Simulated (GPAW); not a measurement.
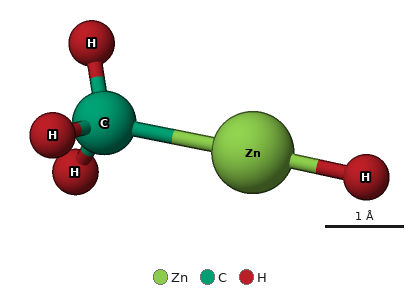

*The starting structure (ball-and-stick view, seen at a tilt). Sticks mark near contacts.*

## Molecular dynamics of CH4Zn

The run: molecular dynamics of CH4Zn, SMILES [H][Zn][CH3]. Method and program: LDA (PW92)/dzp, RKS, scalar-relativistic datasets (GPAW 26.7.0).

The geometry comes from this level: GFN2-xTB.

## Output
```
DeprecationWarning: Use thermalize_momenta
Time[ps]      Etot[eV]     Epot[eV]     Ekin[eV]    T[K]
0.0000         -23.3905     -23.5083       0.1177   151.8
0.0005         -23.3907     -23.5247       0.1340   172.8
0.0010         -23.3909     -23.5341       0.1432   184.6
0.0015         -23.3909     -23.5339       0.1430   184.4
0.0020         -23.3907     -23.5243       0.1336   172.2
0.0025         -23.3905     -23.5077       0.1172   151.1
0.0030         -23.3902     -23.4879       0.0978   126.0
0.0035         -23.3899     -23.4695       0.0796   102.6
0.0040         -23.3897     -23.4566       0.0669    86.2
0.0045         -23.3896     -23.4524       0.0628    80.9
0.0050         -23.3896     -23.4584       0.0688    88.7
0.0055         -23.3898     -23.4740       0.0842   108.6
0.0060         -23.3901     -23.4962       0.1061   136.8
0.0065         -23.3905     -23.5200       0.1295   166.9
0.0070         -23.3908     -23.5396       0.1488   191.9
0.0075         -23.3910     -23.5507       0.1597   206.0
0.0080         -23.3909     -23.5515       0.1606   207.0
0.0085         -23.3905     -23.5437       0.1532   197.6
0.0090         -23.3901     -23.5333       0.1432   184.7
0.0095         -23.3898     -23.5269       0.1371   176.8
0.0100         -23.3898     -23.5292       0.1395   179.8
```

## Trajectory as extended XYZ (Å, eV, eV/Å), 21 frames, from step=0 to step=20
```
6
Properties=species:S:1:pos:R:3:forces:R:3 step=0 time_fs=0.0 energy=-23.50826 temperature=151.8
Zn    5.5381    5.8512    6.5412    0.0378  -0.0333   1.3507
C     5.5542    5.8389    8.5483   -0.0466   0.0010  -2.3290
H     5.1162    6.7351    8.9802   -0.4473   0.8925   0.1947
H     6.5605    5.7673    8.9528    1.0003  -0.0740   0.1759
H     5.0000    5.0000    8.9624   -0.5368  -0.8201   0.1840
H     5.5434    5.8379    5.0000   -0.0123   0.0104   0.4005
6
Properties=species:S:1:pos:R:3:forces:R:3 step=1 time_fs=0.5 energy=-23.52474 temperature=172.8
Zn    5.5379    5.8510    6.5410    0.0502  -0.0236   1.4606
C     5.5558    5.8398    8.5478   -0.2247  -0.4762  -2.0623
H     5.1123    6.7327    8.9791   -0.4410   0.9344   0.2001
H     6.5649    5.7694    8.9578    0.8362  -0.0770   0.1274
H     4.9870    4.9932    8.9727   -0.1991  -0.3774  -0.0495
H     5.5486    5.8468    5.0080   -0.0192  -0.0042   0.2868
6
Properties=species:S:1:pos:R:3:forces:R:3 step=2 time_fs=1.0 energy=-23.53407 temperature=184.6
Zn    5.5377    5.8508    6.5408    0.0618  -0.0162   1.5782
C     5.5574    5.8406    8.5468   -0.3691  -0.8511  -1.7372
H     5.1074    6.7326    8.9785   -0.3923   0.8910   0.1689
H     6.5713    5.7713    8.9631    0.6087  -0.0742   0.0542
H     4.9736    4.9856    8.9829    0.1196   0.0380  -0.2667
H     5.5538    5.8557    5.0166   -0.0263  -0.0054   0.1652
6
Properties=species:S:1:pos:R:3:forces:R:3 step=3 time_fs=1.5 energy=-23.53391 temperature=184.4
Zn    5.5375    5.8506    6.5407    0.0727  -0.0095   1.7011
C     5.5588    5.8412    8.5455   -0.4797  -1.1005  -1.3843
H     5.1015    6.7346    8.9782   -0.3015   0.7676   0.1052
H     6.5791    5.7729    8.9685    0.3358  -0.0643  -0.0352
H     4.9604    4.9780    8.9925    0.4155   0.4105  -0.4690
H     5.5589    5.8646    5.0257   -0.0264  -0.0071   0.0371
6
Properties=species:S:1:pos:R:3:forces:R:3 step=4 time_fs=2.0 energy=-23.52432 temperature=172.2
Zn    5.5374    5.8504    6.5406    0.0830  -0.0041   1.8254
C     5.5602    5.8415    8.5440   -0.5616  -1.2234  -1.0292
H     5.0949    6.7385    8.9782   -0.1790   0.5818   0.0195
H     6.5878    5.7745    8.9739    0.0424  -0.0532  -0.1379
H     4.9482    4.9714    9.0009    0.6660   0.7074  -0.6376
H     5.5640    5.8735    5.0348   -0.0330  -0.0041  -0.1000
6
Properties=species:S:1:pos:R:3:forces:R:3 step=5 time_fs=2.5 energy=-23.50769 temperature=151.1
Zn    5.5372    5.8502    6.5406    0.0926   0.0002   1.9464
C     5.5615    5.8417    8.5422   -0.6230  -1.2371  -0.6944
H     5.0878    6.7438    8.9783   -0.0387   0.3620  -0.0787
H     6.5965    5.7759    8.9789   -0.2312  -0.0390  -0.2343
H     4.9377    4.9665    9.0079    0.8585   0.9220  -0.7509
H     5.5689    5.8824    5.0437   -0.0371  -0.0058  -0.2394
6
Properties=species:S:1:pos:R:3:forces:R:3 step=6 time_fs=3.0 energy=-23.48793 temperature=126.0
Zn    5.5370    5.8500    6.5407    0.1018   0.0037   2.0585
C     5.5627    5.8415    8.5402   -0.6688  -1.1652  -0.3979
H     5.0807    6.7499    8.9782    0.1047   0.1352  -0.1793
H     6.6047    5.7772    8.9833   -0.4783  -0.0255  -0.3234
H     4.9291    4.9638    9.0130    0.9947   1.0591  -0.8299
H     5.5738    5.8913    5.0521   -0.0377  -0.0092  -0.3662
6
Properties=species:S:1:pos:R:3:forces:R:3 step=7 time_fs=3.5 energy=-23.46949 temperature=102.6
Zn    5.5369    5.8498    6.5408    0.1106   0.0067   2.1560
C     5.5637    5.8412    8.5382   -0.7007  -1.0303  -0.1548
H     5.0738    6.7563    8.9776    0.2371  -0.0833  -0.2823
H     6.6118    5.7784    8.9870   -0.6822  -0.0137  -0.3960
H     4.9230    4.9636    9.0161    1.0830   1.1270  -0.8728
H     5.5786    5.9002    5.0595   -0.0352  -0.0090  -0.4779
6
Properties=species:S:1:pos:R:3:forces:R:3 step=8 time_fs=4.0 energy=-23.45656 temperature=86.2
Zn    5.5367    5.8496    6.5411    0.1194   0.0098   2.2325
C     5.5645    5.8406    8.5362   -0.7191  -0.8510   0.0263
H     5.0675    6.7626    8.9763    0.3607  -0.2829  -0.3743
H     6.6172    5.7796    8.9897   -0.8339  -0.0030  -0.4499
H     4.9194    4.9661    9.0172    1.1178   1.1297  -0.8820
H     5.5833    5.9090    5.0659   -0.0334  -0.0080  -0.5703
6
Properties=species:S:1:pos:R:3:forces:R:3 step=9 time_fs=4.5 energy=-23.45236 temperature=80.9
Zn    5.5365    5.8495    6.5414    0.1284   0.0134   2.2830
C     5.5653    5.8399    8.5342   -0.7204  -0.6417   0.1365
H     5.0620    6.7682    8.9742    0.4642  -0.4413  -0.4483
H     6.6206    5.7809    8.9914   -0.9287   0.0058  -0.4851
H     4.9186    4.9713    9.0161    1.0973   1.0685  -0.8562
H     5.5879    5.9178    5.0708   -0.0364  -0.0103  -0.6430
6
Properties=species:S:1:pos:R:3:forces:R:3 step=10 time_fs=5.0 energy=-23.45839 temperature=88.7
Zn    5.5364    5.8493    6.5418    0.1380   0.0181   2.3033
C     5.5659    5.8390    8.5322   -0.7010  -0.4079   0.1696
H     5.0577    6.7727    8.9710    0.5467  -0.5619  -0.5017
H     6.6218    5.7821    8.9918   -0.9650   0.0124  -0.5005
H     4.9203    4.9791    9.0130    1.0241   0.9442  -0.7985
H     5.5925    5.9266    5.0742   -0.0385  -0.0111  -0.6853
6
Properties=species:S:1:pos:R:3:forces:R:3 step=11 time_fs=5.5 energy=-23.47401 temperature=108.6
Zn    5.5362    5.8491    6.5422    0.1484   0.0241   2.2906
C     5.5663    5.8381    8.5302   -0.6574  -0.1509   0.1212
H     5.0546    6.7759    8.9666    0.6011  -0.6349  -0.5313
H     6.6207    5.7833    8.9911   -0.9425   0.0171  -0.4955
H     4.9245    4.9892    9.0080    0.8996   0.7483  -0.7025
H     5.5969    5.9354    5.0760   -0.0421  -0.0141  -0.6956
6
Properties=species:S:1:pos:R:3:forces:R:3 step=12 time_fs=6.0 energy=-23.49621 temperature=136.8
Zn    5.5361    5.8489    6.5428    0.1600   0.0319   2.2444
C     5.5666    5.8371    8.5283   -0.5863   0.1295  -0.0098
H     5.0530    6.7775    8.9609    0.6252  -0.6581  -0.5389
H     6.6173    5.7846    8.9892   -0.8610   0.0197  -0.4692
H     4.9309    5.0010    9.0013    0.7101   0.4832  -0.5622
H     5.6013    5.9441    5.0761   -0.0423  -0.0186  -0.6723
6
Properties=species:S:1:pos:R:3:forces:R:3 step=13 time_fs=6.5 energy=-23.51999 temperature=166.9
Zn    5.5360    5.8487    6.5434    0.1728   0.0416   2.1662
C     5.5668    5.8362    8.5263   -0.4852   0.4316  -0.2223
H     5.0529    6.7776    8.9539    0.6205  -0.6331  -0.5293
H     6.6119    5.7860    8.9862   -0.7211   0.0188  -0.4212
H     4.9389    5.0140    8.9933    0.4560   0.1443  -0.3827
H     5.6055    5.9528    5.0746   -0.0459  -0.0202  -0.6230
6
Properties=species:S:1:pos:R:3:forces:R:3 step=14 time_fs=7.0 energy=-23.53959 temperature=191.9
Zn    5.5358    5.8485    6.5442    0.1871   0.0539   2.0593
C     5.5669    5.8353    8.5243   -0.3574   0.7468  -0.5098
H     5.0543    6.7761    8.9457    0.5871  -0.5616  -0.4939
H     6.6048    5.7874    8.9822   -0.5284   0.0128  -0.3528
H     4.9480    5.0274    8.9843    0.1602  -0.2519  -0.1665
H     5.6096    5.9614    5.0716   -0.0506  -0.0222  -0.5490
6
Properties=species:S:1:pos:R:3:forces:R:3 step=15 time_fs=7.5 energy=-23.55072 temperature=206.0
Zn    5.5357    5.8483    6.5450    0.2024   0.0673   1.9273
C     5.5669    5.8346    8.5222   -0.2148   1.0535  -0.8542
H     5.0571    6.7734    8.9363    0.5247  -0.4462  -0.4398
H     6.5963    5.7888    8.9773   -0.2885   0.0055  -0.2663
H     4.9576    5.0401    8.9750   -0.1662  -0.6689   0.0618
H     5.6137    5.9700    5.0673   -0.0537  -0.0262  -0.4505
6
Properties=species:S:1:pos:R:3:forces:R:3 step=16 time_fs=8.0 energy=-23.55146 temperature=207.0
Zn    5.5356    5.8482    6.5458    0.2187   0.0822   1.7756
C     5.5669    5.8341    8.5200   -0.0754   1.3181  -1.2293
H     5.0611    6.7695    8.9258    0.4330  -0.2869  -0.3715
H     6.5872    5.7902    8.9718   -0.0094  -0.0058  -0.1614
H     4.9667    5.0512    8.9658   -0.4984  -1.0862   0.3021
H     5.6175    5.9785    5.0619   -0.0642  -0.0395  -0.3420
6
Properties=species:S:1:pos:R:3:forces:R:3 step=17 time_fs=8.5 energy=-23.54375 temperature=197.6
Zn    5.5355    5.8480    6.5468    0.2357   0.0983   1.6095
C     5.5669    5.8339    8.5174    0.0360   1.4930  -1.5976
H     5.0662    6.7650    8.9145    0.3155  -0.0870  -0.2858
H     6.5781    5.7916    8.9659    0.2818  -0.0133  -0.0493
H     4.9746    5.0598    8.9573   -0.7919  -1.4597   0.5107
H     5.6213    5.9869    5.0557   -0.0786  -0.0578  -0.2215
6
Properties=species:S:1:pos:R:3:forces:R:3 step=18 time_fs=9.0 energy=-23.53335 temperature=184.7
Zn    5.5354    5.8478    6.5478    0.2532   0.1151   1.4343
C     5.5669    5.8340    8.5146    0.0920   1.5284  -1.9126
H     5.0720    6.7602    8.9024    0.1748   0.1516  -0.1750
H     6.5696    5.7930    8.9599    0.5656  -0.0229   0.0565
H     4.9807    5.0648    8.9500   -0.9939  -1.7113   0.6546
H     5.6248    5.9952    5.0490   -0.0910  -0.0769  -0.0955
6
Properties=species:S:1:pos:R:3:forces:R:3 step=19 time_fs=9.5 energy=-23.52690 temperature=176.8
Zn    5.5353    5.8476    6.5488    0.2708   0.1324   1.2541
C     5.5669    5.8343    8.5114    0.0755   1.3938  -2.1292
H     5.0783    6.7558    8.8900    0.0241   0.3947  -0.0530
H     6.5625    5.7943    8.9540    0.8152  -0.0333   0.1491
H     4.9843    5.0658    8.9443   -1.0820  -1.8032   0.7173
H     5.6282    6.0033    5.0420   -0.1048  -0.0940   0.0345
6
Properties=species:S:1:pos:R:3:forces:R:3 step=20 time_fs=10.0 energy=-23.52923 temperature=179.8
Zn    5.5352    5.8475    6.5499    0.2881   0.1493   1.0739
C     5.5669    5.8350    8.5078   -0.0111   1.0876  -2.2178
H     5.0846    6.7524    8.8774   -0.1225   0.6187   0.0587
H     6.5574    5.7956    8.9485    1.0044  -0.0480   0.2233
H     4.9854    5.0624    8.9403   -1.0412  -1.7117   0.6885
H     5.6312    6.0112    5.0351   -0.1119  -0.1091   0.1538
```

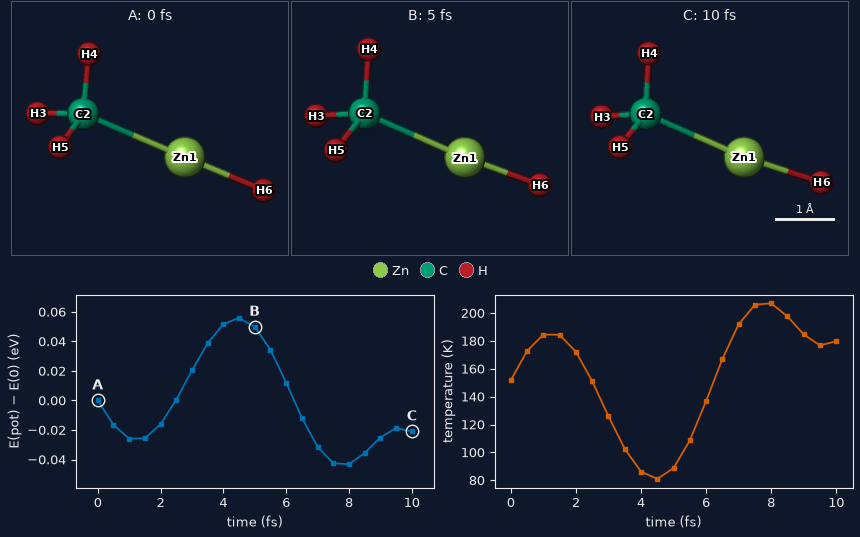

*Frames of the molecular dynamics (ball-and-stick, seen at a tilt) above the curves, on which the letters mark them.*

The trajectory kept here has 21 frames over 10 fs. The temperature starts at 152 K, ranges from 81 to 207 K and averages 168 K over the second half. The potential energy ends 0.021 eV below its first value. After an unweighted best fit of the last frame on the first, the root-mean-square displacement is 0.07 Å.

This output came from the following input.

## The input (run.py)
```python
import numpy as np
from ase import Atoms, units
from ase.md.velocitydistribution import MaxwellBoltzmannDistribution, Stationary, ZeroRotation
from ase.md.verlet import VelocityVerlet
from ase.units import Bohr
from gpaw import GPAW

# Set up the molecule
positions_bohr = np.array(
              [[ -0.026437,   0.024132,  -2.436991],
               [  0.004025,   0.001002,   1.355860],
               [ -0.823599,   1.694461,   2.172070],
               [  1.905675,  -0.134265,   2.120254],
               [ -1.043261,  -1.584327,   2.138301],
               [ -0.016384,  -0.001020,  -5.349512]])
atoms = Atoms("ZnCHHHH", positions=positions_bohr * Bohr)
atoms.center(vacuum=5.0)

# GPAW settings
gpaw_calc = GPAW(mode="lcao",
                 maxiter=150,
                 basis="dzp",
                 xc="LDA",
                 h=0.18,
                 symmetry="off",
                 txt="CH4Zn.txt")
atoms.calc = gpaw_calc

rng = np.random.default_rng(21)
MaxwellBoltzmannDistribution(atoms, temperature_K=100, rng=rng)
Stationary(atoms)
ZeroRotation(atoms)
dyn = VelocityVerlet(atoms, timestep=0.5 * units.fs, trajectory="md.traj", logfile="-")
dyn.run(20)
```

Launch command:
```bash
python3 -u run.py | tee run.out
```

## Summary

| quantity | value |
| --- | --- |
| outcome | finished |
| mean temperature over the second half | 168 K |
| trajectory | 21 frames kept, 10 fs |
| basis functions (step not recorded) | 54 |
| hardware | 1 thread of Arm Neoverse V2, 24 GiB of memory available, shared host |
| wall time | 67 s |
| peak memory | 0.75 GiB |

So short a trajectory is not equilibrated.
